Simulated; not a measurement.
A series of calculations on BSiNH₆O

**1. Relaxation**

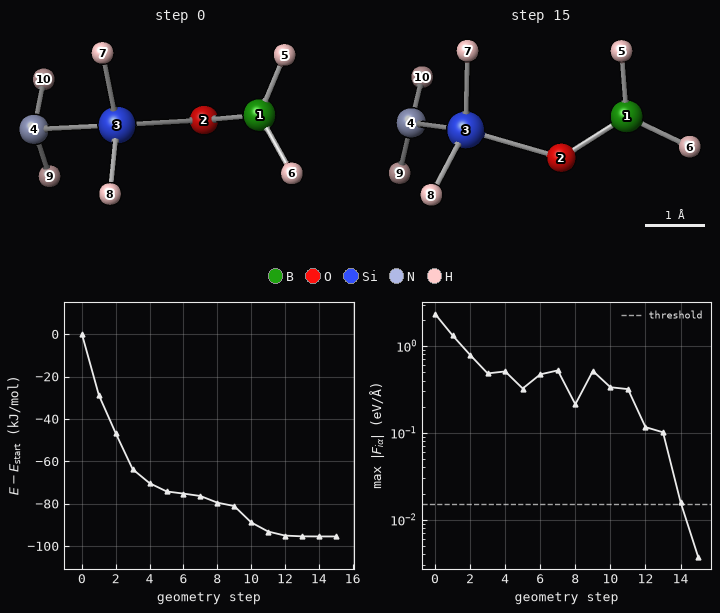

First and last geometry of a relaxation of BSiNH$_{6}$O, with the history of the run. The picture is a ball-and-stick view, seen from a free direction.

The run was meant to prepare an end point of a later path (inversion) calculation, from a guessed geometry; whether the relaxed structure still is that end point isn't judged here.

Level of theory: RKS LDA/cc-pVDZ.

The input:
```yaml
crystal:
  periodic: [false, false, false]
  atoms:
    - { symbol: B, position_ang: [-1.6393, 0.9969, 0.0834] }
    - { symbol: O, position_ang: [-1.0379, -0.2632, 0.1897] }
    - { symbol: Si, position_ang: [0.6018, 0.0359, -0.1191] }
    - { symbol: "N", position_ang: [1.6117, -1.4942, 0.0125] }
    - { symbol: H, position_ang: [-1.8309, 1.7143, 1.0101] }
    - { symbol: H, position_ang: [-2.1285, 1.4066, -0.9696] }
    - { symbol: H, position_ang: [1.1921, 0.9815, 0.8952] }
    - { symbol: H, position_ang: [0.8564, 0.6075, -1.4626] }
    - { symbol: H, position_ang: [1.1086, -2.146, -0.6275] }
    - { symbol: H, position_ang: [1.3491, -1.8905, 0.9908] }
basis:
  gaussian: { orbitals: cc-pVDZ }
hamiltonian:
  xc: lda
relax:
  f_tol: 0.015
  max_steps: 40
output:
  orbitals: {}
```

Run as
```bash
dft run input.yaml --threads 1 --pin off --max-ram 2048MiB --backend cpu --events-out ev --progress --plain --runs-dir out
```

Q: Read the history and describe the run.

A: It converged. The atom that moves furthest after the best rigid fit is H6 (1.11 Å). By element the largest moves are H 1.11 Å, O 0.96 Å, N 0.33 Å, Si 0.27 Å, B 0.13 Å. Near-neighbour distances that change, for instance: B1–Si3 2.447 → 2.755 Å, Si3–N4 1.838 → 1.720 Å, N4–H10 1.088 → 1.027 Å, B1–O2 1.400 → 1.346 Å. Among the angles between lasting bonds that change: B1–O2–Si3 104.1° → 127.5°, Si3–N4–H9 102.2° → 118.5°, Si3–N4–H10 103.6° → 118.6°. Among other motions, groups turn about B1–O2 by about 90°, O2–Si3 by about 65°. After 15 geometry steps the energy has fallen by 95.5 kJ/mol. The largest force component goes from 2.3 to 0.0038 eV/Å. The run took 32 s on 1 thread of Arm Neoverse V2, with other jobs on the host, peak memory 0.14 GiB.

**2. Relaxation**

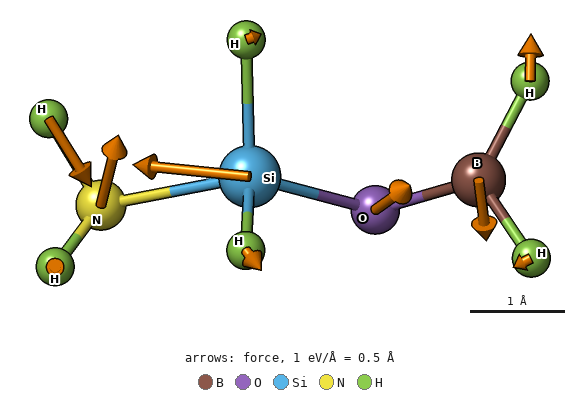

Starting geometry of BSiNH6O with the computed forces as orange arrows. Style: ball-and-stick. Shown from a free direction.

The run was meant to prepare an end point of a later path (inversion) calculation, from a guessed geometry; whether the relaxed structure still is that end point isn't judged here.

The calculation used RKS LDA/cc-pVDZ.

Input file:
```yaml
crystal:
  periodic: [false, false, false]
  atoms:
    - { symbol: B, position_ang: [-1.6393, 0.9969, 0.0834] }
    - { symbol: O, position_ang: [-1.0379, -0.2632, 0.1897] }
    - { symbol: Si, position_ang: [0.6018, 0.0359, -0.1191] }
    - { symbol: "N", position_ang: [1.6117, -1.4942, 0.0125] }
    - { symbol: H, position_ang: [-1.8309, 1.7143, 1.0101] }
    - { symbol: H, position_ang: [-2.1285, 1.4066, -0.9696] }
    - { symbol: H, position_ang: [1.1921, 0.9815, 0.8952] }
    - { symbol: H, position_ang: [0.8564, 0.6075, -1.4626] }
    - { symbol: H, position_ang: [2.08442, -1.52679, -0.91649] }
    - { symbol: H, position_ang: [2.42776, -1.20603, 0.67135] }
basis:
  gaussian: { orbitals: cc-pVDZ }
hamiltonian:
  xc: lda
relax:
  f_tol: 0.015
  max_steps: 40
```

Launched with:
```bash
dft run input.yaml --threads 1 --pin off --max-ram 2048MiB --backend cpu --events-out ev --progress --plain --runs-dir out
```

> What follows when this structure is relaxed?

It isn't relaxed: the largest force vector, on Si3, is 2.75 eV/Å. The final displacements have little in common with the starting forces (cosine between the two patterns 0.24). Over 20 accepted moves (22 points after the start) the energy falls by 1.127 eV. The largest force component goes from 1.9 to 0.0058 eV/Å. The line search rejected the trial steps at points 6, 21 of the run, counted from 0. The forces were under the threshold at step 19 (counted from 0), but the run went on from there. The atom that moves furthest after the best rigid fit is H5 (1.24 Å). By element the largest moves are H 1.24 Å, O 1.02 Å, Si 0.56 Å, N 0.38 Å, B 0.16 Å. Among the contacts that change: B1–Si3 2.447 → 2.755 Å, Si3–N4 1.838 → 1.720 Å, N4–H10 1.088 → 1.027 Å, B1–O2 1.400 → 1.346 Å. Among the angles between lasting bonds that change: B1–O2–Si3 104.1° → 127.5°, Si3–N4–H9 102.2° → 118.7°, Si3–N4–H10 103.6° → 118.6°. Among other motions, groups turn about B1–O2 by about 90°, O2–Si3 by about 65°. The run took 45 s on 1 thread of Arm Neoverse V2, with other jobs on the host, peak memory 0.26 GiB.

**3. Path**

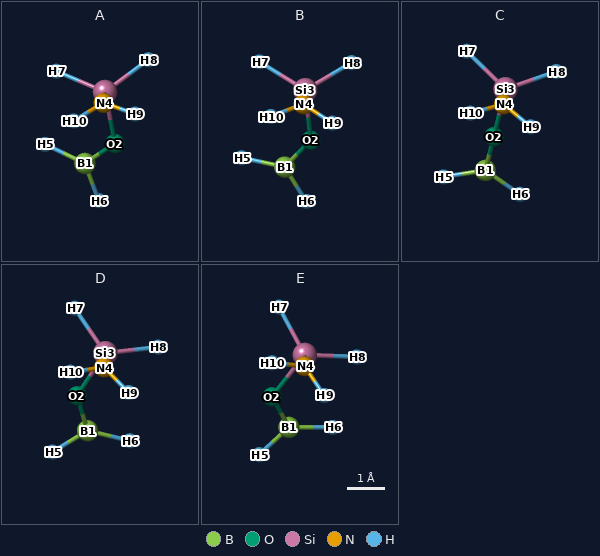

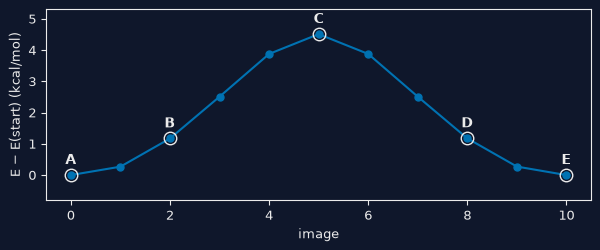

NEB run on BSiNH₆O. Images are numbered from 0 (start) to 10 (end). Frames A to E are images 0, 2, 5, 8, 10. A ball-and-stick model, seen from a free direction.

The calculation used an electronic-structure code, RKS LDA/cc-pVDZ. Run with 9 movable images; climbing image; force threshold 0.05 eV/Å; iteration limit 60; starting path by image-dependent pair potential.

Describe the mechanism and the energy profile.

The barrier is about 4.51 kcal/mol in both directions, with image 5 at the top; the ends have the same energy. The motion is an in-plane inversion: the angle B1–O2–Si3 opens from 128° to 173° on the way and closes on the other side (128° at the end). No bond forms or breaks between the ends. Among the angles between lasting bonds that change up to the highest image: B1–O2–Si3 127.5° → 172.9°, O2–Si3–H8 104.5° → 107.0°. The band converged in 13 iterations. The largest component of the band force went from 0.73 to 0.029 eV/Å. The climbing image converged on the top of the path. Its vibrational analysis gives 2 imaginary modes over 30i cm⁻¹, so it isn't confirmed as a transition state.

Cost: 2.9 min on 1 thread of Arm Neoverse V2, on a shared host, peak memory 0.26 GiB.
